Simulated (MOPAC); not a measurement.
# Geometry relaxation, with input and output: SnH$_{3}$O (charge +1)

System: SnH$_{3}$O, charge +1.
Method: PM6, closed shell (MOPAC 23.2.5).

The geometry was optimised with PM6.

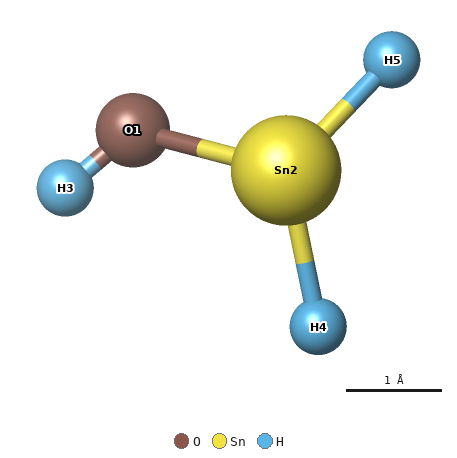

**Figure 1.** The starting structure (ball-and-stick view, seen at a tilt; atoms are numbered from 1 in the order of the input). Sticks mark near contacts. Bond lengths as drawn: H–O 0.94 Å, H–Sn 1.70 Å and O–Sn 2.02 Å.

Summary

- outcome: converged
- total energy: −14.627994 hartree
- dispersion energy: 0.000000 hartree
- heat of formation: 153.38 kcal/mol
- basis functions: 11
- largest force: 0.001 eV/Å
- HOMO: −16.78 eV
- LUMO: −5.30 eV
- hardware: 1 thread of Arm Neoverse N1, 54 GiB of memory available, shared host
- peak memory: 0.086 GiB

Remarks

MOPAC's energies along a path are heats of formation.

Input (mol.mop)
```
PM6 CYCLES=300 SINGLET DISP GNORM=0.05 CHARGE=1 THREADS=1 AUX(PRECISION=6)
H3OSn

O      0.699760 1    -0.758799 1     0.872049 1
Sn     0.087797 1     0.319694 1    -0.719053 1
H      0.420613 1    -1.650673 1     0.928980 1
H     -1.575629 1    -0.015966 1    -0.871179 1
H      0.555212 1     1.889867 1    -0.263211 1
```

Command:
```bash
mopac mol.mop
```

What the program printed
```
MOPAC v23.2.5
PM6 CALCULATION RESULTS

 *  PM6        - The PM6 Hamiltonian to be used
 *  SINGLET    - SPIN STATE DEFINED AS A SINGLET
 *
 *
 *
 *                 CHARGE ON SYSTEM = +1
 *
 *
 *
 *  THREADS=1  - MULTI-THREADING NOT USED
 *  CYCLES=    - DO A MAXIMUM OF 300 STEPS
 *  GNORM      - EXIT WHEN GRADIENT NORM DROPS BELOW 0.050
 *  AUX        - OUTPUT AUXILIARY INFORMATION
 *  DISP       - PRINT DISPERSION AND HYDROGEN BOND ENERGIES
PM6 CYCLES=300 SINGLET DISP GNORM=0.05 CHARGE=1 THREADS=1 AUX(PRECISION=6)
 H3OSn

   ATOM   CHEMICAL          X               Y               Z
  NUMBER   SYMBOL      (ANGSTROMS)     (ANGSTROMS)     (ANGSTROMS)

     1       O          0.69976000  *  -0.75879900  *   0.87204900  *
     2      Sn          0.08779700  *   0.31969400  *  -0.71905300  *
     3       H          0.42061300  *  -1.65067300  *   0.92898000  *
     4       H         -1.57562900  *  -0.01596600  *  -0.87117900  *
     5       H          0.55521200  *   1.88986700  *  -0.26321100  *

          CARTESIAN COORDINATES

    NO.       ATOM           X           Y           Z

     1         O          0.6998     -0.7588      0.8720
     2        Sn          0.0878      0.3197     -0.7191
     3         H          0.4206     -1.6507      0.9290
     4         H         -1.5756     -0.0160     -0.8712
     5         H          0.5552      1.8899     -0.2632

           Empirical Formula: H3 O Sn  =     5 atoms

      MOLECULAR POINT GROUP   :   C1

 SINGLET STATE CALCULATION

      RHF CALCULATION, NO. OF DOUBLY OCCUPIED LEVELS = 6

          Geometry optimization using EF

          DIAGONAL MATRIX USED AS START HESSIAN
```

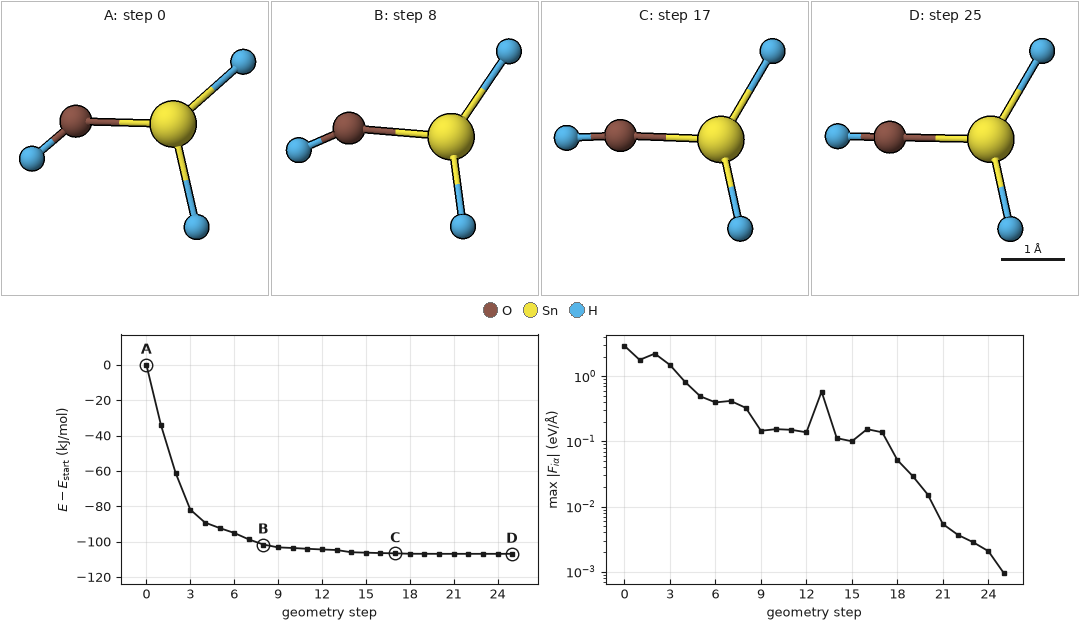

**Figure 2.** Frames of the relaxation (ball-and-stick view, seen at a tilt) above the curves, on which the letters mark them (steps are counted from 0).

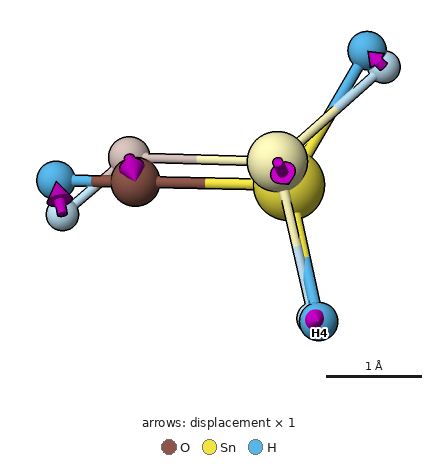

**Figure 3.** Start (faint) and end (solid) with the displacements as pink arrows, at true length (ball-and-stick view, seen at a tilt). The two geometries are laid on each other by the best rigid fit. The largest move after the best rigid fit is that of Sn2, 0.47 Å. Largest moves by element: Sn 0.47 Å, H 0.41 Å, O 0.38 Å. Among the contacts that change: O1–Sn2 2.017 → 1.732 Å, O1–H3 0.936 → 0.896 Å, Sn2–H4 1.704 → 1.677 Å. Among the angles that change: Sn2–O1–H3 117.8° → 179.8°, H4–Sn2–H5 118.3° → 137.5°, O1–Sn2–H5 101.5° → 111.3°. After 25 geometry steps the energy has fallen by 106.9 kJ/mol. Largest force component: 2.9 eV/Å at the start, 0.00096 eV/Å at the end. (Atoms are counted from 1 in the order of the input.)

```
 CYCLE:     1 TIME:   0.000 TIME LEFT:  2.00D  GRAD.:    93.550 HEAT:  178.9222
 CYCLE:     2 TIME:   0.004 TIME LEFT:  2.00D  GRAD.:    77.136 HEAT:  170.7439
 CYCLE:     3 TIME:   0.000 TIME LEFT:  2.00D  GRAD.:    70.051 HEAT:  164.2993
 CYCLE:     4 TIME:   0.000 TIME LEFT:  2.00D  GRAD.:    44.860 HEAT:  159.3560
 CYCLE:     5 TIME:   0.004 TIME LEFT:  2.00D  GRAD.:    29.803 HEAT:  157.6114
 CYCLE:     6 TIME:   0.000 TIME LEFT:  2.00D  GRAD.:    21.117 HEAT:  156.8684
 CYCLE:     7 TIME:   0.000 TIME LEFT:  2.00D  GRAD.:    19.540 HEAT:  156.2058
 CYCLE:     8 TIME:   0.000 TIME LEFT:  2.00D  GRAD.:    19.273 HEAT:  155.3293
 CYCLE:     9 TIME:   0.004 TIME LEFT:  2.00D  GRAD.:    15.818 HEAT:  154.6323
 CYCLE:    10 TIME:   0.000 TIME LEFT:  2.00D  GRAD.:     7.854 HEAT:  154.2529
 CYCLE:    11 TIME:   0.000 TIME LEFT:  2.00D  GRAD.:     6.704 HEAT:  154.1695
 CYCLE:    12 TIME:   0.000 TIME LEFT:  2.00D  GRAD.:     6.059 HEAT:  154.0605
 CYCLE:    13 TIME:   0.004 TIME LEFT:  2.00D  GRAD.:     6.069 HEAT:  153.9696
 CYCLE:    14 TIME:   0.000 TIME LEFT:  2.00D  GRAD.:    23.828 HEAT:  153.8977
 CYCLE:    15 TIME:   0.000 TIME LEFT:  2.00D  GRAD.:     4.834 HEAT:  153.5919
 CYCLE:    16 TIME:   0.000 TIME LEFT:  2.00D  GRAD.:     3.835 HEAT:  153.5372
 CYCLE:    17 TIME:   0.004 TIME LEFT:  2.00D  GRAD.:     5.066 HEAT:  153.4823
 CYCLE:    18 TIME:   0.000 TIME LEFT:  2.00D  GRAD.:     4.575 HEAT:  153.4479
 CYCLE:    19 TIME:   0.000 TIME LEFT:  2.00D  GRAD.:     1.862 HEAT:  153.3914
 CYCLE:    20 TIME:   0.000 TIME LEFT:  2.00D  GRAD.:     1.323 HEAT:  153.3844
 CYCLE:    21 TIME:   0.004 TIME LEFT:  2.00D  GRAD.:     0.674 HEAT:  153.3809
 CYCLE:    22 TIME:   0.000 TIME LEFT:  2.00D  GRAD.:     0.223 HEAT:  153.3802
 CYCLE:    23 TIME:   0.000 TIME LEFT:  2.00D  GRAD.:     0.143 HEAT:  153.3802
 CYCLE:    24 TIME:   0.004 TIME LEFT:  2.00D  GRAD.:     0.118 HEAT:  153.3801
 CYCLE:    25 TIME:   0.000 TIME LEFT:  2.00D  GRAD.:     0.079 HEAT:  153.3801
 CYCLE:    26 TIME:   0.000 TIME LEFT:  2.00D  GRAD.:     0.035 HEAT:  153.3801

     GRADIENT =  0.03549 IS LESS THAN CUTOFF =  0.05000

 -------------------------------------------------------------------------------
 PM6 CYCLES=300 SINGLET DISP GNORM=0.05 CHARGE=1 THREADS=1 AUX(PRECISION=6)
 H3OSn

     GEOMETRY OPTIMISED USING EIGENVECTOR FOLLOWING (EF).
     SCF FIELD WAS ACHIEVED

                              PM6 CALCULATION

          FINAL HEAT OF FORMATION =        153.38007 KCAL/MOL =     641.74221 KJ/MOL

          TOTAL ENERGY            =      -9179.20487 KCAL/MOL = ELECTRONIC ENERGY + CORE-CORE REPULSION
          ENERGY OF ATOMS         =       9332.58494 KCAL/MOL
                              SUM =        153.38007 KCAL/MOL
          DISPERSION ENERGY       =          0.00000 KCAL/MOL
                              SUM =        153.38007 KCAL/MOL = FINAL HEAT OF FORMATION

          TOTAL ENERGY            =       -398.04800 EV
          ELECTRONIC ENERGY       =       -773.11427 EV
          CORE-CORE REPULSION     =        375.06627 EV
          COSMO AREA              =         90.94 SQUARE ANGSTROMS
          COSMO VOLUME            =         77.58 CUBIC ANGSTROMS

          GRADIENT NORM           =          0.03549          =       0.01587 PER ATOM
          IONIZATION POTENTIAL    =         16.781990 EV
          HOMO LUMO ENERGIES (EV) =        -16.782 -5.304
          NO. OF FILLED LEVELS    =          6
          MOLECULAR WEIGHT        =        137.7131         POINT GROUP:  C2v

          MOLECULAR DIMENSIONS (Angstroms)

            Atom       Atom       Distance
            H     5    H     3     3.59474
            H     3    H     4     2.81404
            O     1   Sn     2     0.00046

          SCF CALCULATIONS        =         27

          WALL-CLOCK TIME         =      0.039 SECONDS
          COMPUTATION TIME        =      0.038 SECONDS

   ATOM   CHEMICAL          X               Y               Z
  NUMBER   SYMBOL      (ANGSTROMS)     (ANGSTROMS)     (ANGSTROMS)

     1       O          0.59330164  *  -0.80833515  *   0.59077339  *
     2      Sn          0.02263202  *   0.34901852  *  -0.56521907  *
     3       H          0.88692760  *  -1.40833091  *   1.18736668  *
     4       H         -1.34924309  *  -0.20542885  *  -1.35444896  *
     5       H          0.99381653  *   1.71612927  *  -0.58702615  *

                             CARTESIAN COORDINATES

   1    O        0.593301640    -0.808335151     0.590773392
   2   Sn        0.022632024     0.349018522    -0.565219067
   3    H        0.886927599    -1.408330912     1.187366682
   4    H       -1.349243089    -0.205428854    -1.354448963
   5    H        0.993816526     1.716129274    -0.587026151

           Empirical Formula: H3 O Sn  =     5 atoms

      MOLECULAR POINT GROUP   :   C2v

                  EIGENVALUES
 -33.92438 -26.05982 -20.29990 -19.62580 -18.84721 -16.78199  -5.30378  -4.44130
  -2.55739  -0.82485   1.46003

              NET ATOMIC CHARGES AND DIPOLE CONTRIBUTIONS

  ATOM NO.   TYPE          CHARGE      No. of ELECS.   s-Pop       p-Pop
    1          O          -0.815518        6.8155     1.56528     5.25024
    2         Sn           1.424098        2.5759     1.19839     1.37751
    3          H           0.407922        0.5921     0.59208
    4          H          -0.008324        1.0083     1.00832
    5          H          -0.008177        1.0082     1.00818
 DIPOLE           X         Y         Z       TOTAL
 POINT-CHG.    -0.860     1.738    -1.740     2.605
 HYBRID         0.471    -0.958     0.955     1.433
 SUM           -0.389     0.779    -0.785     1.172

          ATOMIC ORBITAL ELECTRON POPULATIONS

     Atom    s        px        py        pz
    1  O   1.56528   1.87783   1.70186   1.67055
    2 Sn   1.19839   0.53576   0.52543   0.31632
    3  H   0.59208
    4  H   1.00832
    5  H   1.00818

 *                    *
 * JOB ENDED NORMALLY *
 *                    *

 TOTAL JOB TIME:             0.04 SECONDS

 == MOPAC DONE ==
```

Trajectory as extended XYZ (Å, eV, eV/Å), 19 of the 26 frames kept, from step=0 to step=25
```
5
Properties=species:S:1:pos:R:3:forces:R:3 step=0 energy=7.75880
O     0.6998   -0.7588    0.8720   -0.1486   0.9519  -1.8504
Sn    0.0878    0.3197   -0.7191   -0.9552   0.3584   2.9446
H     0.4206   -1.6507    0.9290   -0.0296  -0.5655   0.3377
H    -1.5756   -0.0160   -0.8712    0.5321  -0.4400  -0.7495
H     0.5552    1.8899   -0.2632    0.6012  -0.3049  -0.6824
5
Properties=species:S:1:pos:R:3:forces:R:3 step=1 energy=7.40416
O     0.6746   -0.7020    0.7522   -0.2394  -1.5131  -0.3322
Sn    0.0950    0.3027   -0.6627   -1.7920   0.5741   1.3304
H     0.4120   -1.6659    0.9703    0.4836   1.1838  -0.0564
H    -1.5623   -0.0290   -0.9616    0.8431  -0.3446  -0.5064
H     0.5729    1.8761   -0.3482    0.7048   0.0997  -0.4354
5
Properties=species:S:1:pos:R:3:forces:R:3 step=3 energy=6.91033
O     0.6830   -0.7738    0.6487   -0.1162   0.0205  -0.1230
Sn    0.0713    0.3243   -0.5837   -1.4971   0.5455  -0.2070
H     0.4473   -1.5559    1.0783    0.2831  -0.2449   0.1867
H    -1.4623   -0.1032   -1.2197    0.8102  -0.1570   0.1407
H     0.6608    1.8926   -0.6435    0.5201  -0.1641   0.0026
5
Properties=species:S:1:pos:R:3:forces:R:3 step=4 energy=6.83468
O     0.6898   -0.8037    0.6186   -0.2615   0.0118   0.1502
Sn    0.0560    0.3385   -0.5645   -0.8205   0.3941  -0.2998
H     0.4687   -1.5449    1.1515    0.3176   0.1087  -0.1935
H    -1.3965   -0.1409   -1.2975    0.4226  -0.1477   0.1751
H     0.7131    1.8832   -0.7271    0.3418  -0.3668   0.1681
5
Properties=species:S:1:pos:R:3:forces:R:3 step=6 energy=6.77372
O     0.6872   -0.8154    0.6030   -0.3007   0.2846   0.0360
Sn    0.0386    0.3509   -0.5547    0.1720   0.1760   0.0337
H     0.5098   -1.5274    1.1636    0.2628  -0.0257  -0.1022
H    -1.3212   -0.1964   -1.3271   -0.3981  -0.2946  -0.1685
H     0.7960    1.8337   -0.7539    0.2639  -0.1404   0.2010
5
Properties=species:S:1:pos:R:3:forces:R:3 step=7 energy=6.73571
O     0.6743   -0.8021    0.5854   -0.1966  -0.0216   0.3395
Sn    0.0303    0.3544   -0.5471    0.1548   0.2321  -0.2885
H     0.5504   -1.5173    1.1513    0.2773  -0.0320  -0.0622
H    -1.2942   -0.2513   -1.3392   -0.4198  -0.1883  -0.1611
H     0.8699    1.7876   -0.7414    0.1842   0.0098   0.1722
5
Properties=species:S:1:pos:R:3:forces:R:3 step=8 energy=6.70549
O     0.6642   -0.7886    0.5864   -0.1310  -0.0923   0.3107
Sn    0.0233    0.3577   -0.5502    0.1522   0.1452  -0.3085
H     0.5938   -1.5210    1.1261    0.2342  -0.0673   0.0324
H    -1.2921   -0.2990   -1.3286   -0.3285  -0.0503  -0.1355
H     0.9397    1.7493   -0.6968    0.0731   0.0646   0.1008
5
Properties=species:S:1:pos:R:3:forces:R:3 step=10 energy=6.68542
O     0.6584   -0.7758    0.6058   -0.1430  -0.0323   0.0342
Sn    0.0219    0.3576   -0.5644    0.0231  -0.1321  -0.0224
H     0.6338   -1.5409    1.1013    0.1546   0.0148   0.0441
H    -1.3294   -0.3137   -1.2992   -0.0238   0.1135  -0.0489
H     0.9758    1.7344   -0.6245   -0.0108   0.0360  -0.0069
5
Properties=species:S:1:pos:R:3:forces:R:3 step=11 energy=6.68070
O     0.6579   -0.7779    0.6085   -0.1445  -0.0334   0.0204
Sn    0.0256    0.3529   -0.5650   -0.0579   0.0000  -0.0530
H     0.6380   -1.5392    1.1113    0.1510   0.0329   0.0182
H    -1.3449   -0.2776   -1.3072    0.0630   0.0775   0.0000
H     0.9484    1.7552   -0.6308   -0.0116  -0.0769   0.0145
5
Properties=species:S:1:pos:R:3:forces:R:3 step=12 energy=6.67675
O     0.6543   -0.7782    0.6092   -0.1383  -0.0460   0.0114
Sn    0.0257    0.3517   -0.5655   -0.0637   0.0091  -0.0403
H     0.6563   -1.5364    1.1171    0.1332   0.0629  -0.0032
H    -1.3487   -0.2651   -1.3137    0.0828   0.0661   0.0152
H     0.9481    1.7551   -0.6281   -0.0140  -0.0921   0.0169
5
Properties=species:S:1:pos:R:3:forces:R:3 step=14 energy=6.66038
O     0.6303   -0.7825    0.6113   -0.1003  -0.0090  -0.1124
Sn    0.0216    0.3482   -0.5656    0.0737   0.0187   0.0484
H     0.7706   -1.5048    1.1338    0.0398   0.0673   0.0184
H    -1.3480   -0.2194   -1.3513    0.0144  -0.0102   0.0219
H     0.9729    1.7321   -0.6145   -0.0276  -0.0668   0.0238
5
Properties=species:S:1:pos:R:3:forces:R:3 step=15 energy=6.65800
O     0.6235   -0.7837    0.6082   -0.0530  -0.0825  -0.0458
Sn    0.0208    0.3479   -0.5645    0.0535   0.0220   0.0035
H     0.7968   -1.4937    1.1402    0.0101   0.1006  -0.0085
H    -1.3453   -0.2137   -1.3594    0.0011  -0.0150   0.0258
H     0.9798    1.7242   -0.6126   -0.0116  -0.0252   0.0250
5
Properties=species:S:1:pos:R:3:forces:R:3 step=17 energy=6.65413
O     0.6059   -0.7922    0.6003    0.0171  -0.1381   0.0321
Sn    0.0196    0.3478   -0.5632    0.0294   0.0126  -0.0488
H     0.8601   -1.4534    1.1590   -0.0320   0.0963  -0.0233
H    -1.3412   -0.2038   -1.3711   -0.0296  -0.0198   0.0215
H     0.9958    1.7084   -0.6023    0.0151   0.0490   0.0186
5
Properties=species:S:1:pos:R:3:forces:R:3 step=18 energy=6.65168
O     0.5936   -0.8050    0.5928    0.0127  -0.0321   0.0044
Sn    0.0208    0.3486   -0.5641    0.0113  -0.0091  -0.0263
H     0.8947   -1.4111    1.1796   -0.0136   0.0006   0.0144
H    -1.3443   -0.2019   -1.3652   -0.0290  -0.0112   0.0033
H     1.0004    1.7068   -0.5888    0.0186   0.0517   0.0042
5
Properties=species:S:1:pos:R:3:forces:R:3 step=19 energy=6.65138
O     0.5949   -0.8059    0.5926   -0.0122   0.0046  -0.0265
Sn    0.0215    0.3487   -0.5647    0.0102  -0.0063  -0.0089
H     0.8875   -1.4115    1.1813    0.0063  -0.0175   0.0296
H    -1.3470   -0.2032   -1.3605   -0.0128  -0.0066   0.0041
H     0.9971    1.7112   -0.5879    0.0085   0.0259   0.0018
5
Properties=species:S:1:pos:R:3:forces:R:3 step=21 energy=6.65120
O     0.5937   -0.8084    0.5906   -0.0054   0.0024  -0.0021
Sn    0.0223    0.3488   -0.5653    0.0032   0.0026  -0.0002
H     0.8880   -1.4064    1.1885    0.0019  -0.0042   0.0018
H    -1.3496   -0.2035   -1.3559    0.0010  -0.0019   0.0021
H     0.9948    1.7149   -0.5856   -0.0007   0.0011  -0.0015
5
Properties=species:S:1:pos:R:3:forces:R:3 step=22 energy=6.65119
O     0.5938   -0.8082    0.5906   -0.0037  -0.0003   0.0006
Sn    0.0224    0.3488   -0.5652    0.0023   0.0015  -0.0008
H     0.8874   -1.4070    1.1883    0.0011  -0.0022   0.0002
H    -1.3494   -0.2041   -1.3556    0.0003  -0.0013   0.0014
H     0.9947    1.7150   -0.5858    0.0000   0.0022  -0.0014
5
Properties=species:S:1:pos:R:3:forces:R:3 step=24 energy=6.65119
O     0.5937   -0.8081    0.5907   -0.0008  -0.0017   0.0021
Sn    0.0225    0.3490   -0.5652    0.0002  -0.0001  -0.0004
H     0.8863   -1.4085    1.1876    0.0003   0.0008  -0.0012
H    -1.3493   -0.2054   -1.3546    0.0003   0.0002   0.0003
H     0.9941    1.7157   -0.5866    0.0000   0.0009  -0.0007
5
Properties=species:S:1:pos:R:3:forces:R:3 step=25 energy=6.65119
O     0.5933   -0.8083    0.5908    0.0000   0.0008  -0.0007
Sn    0.0226    0.3490   -0.5652   -0.0001   0.0000   0.0003
H     0.8869   -1.4083    1.1874    0.0001   0.0000   0.0003
H    -1.3492   -0.2054   -1.3544    0.0002   0.0002   0.0001
H     0.9938    1.7161   -0.5870   -0.0002  -0.0010   0.0000
```

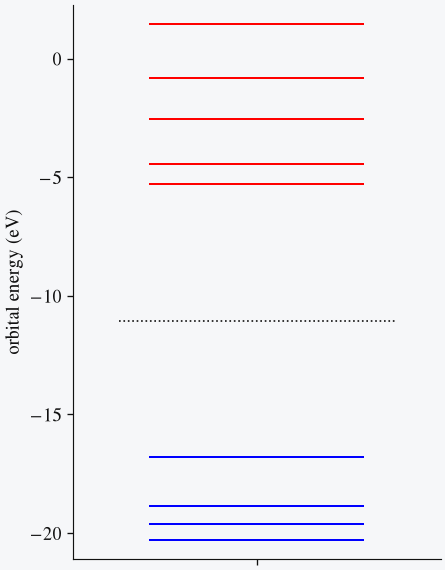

**Figure 4.** Orbital energies near the frontier; the dotted line parts filled from empty levels, and levels within 0.02 eV of each other stand side by side. Highest filled −16.78 eV, lowest empty −5.30 eV, 11.48 eV apart.
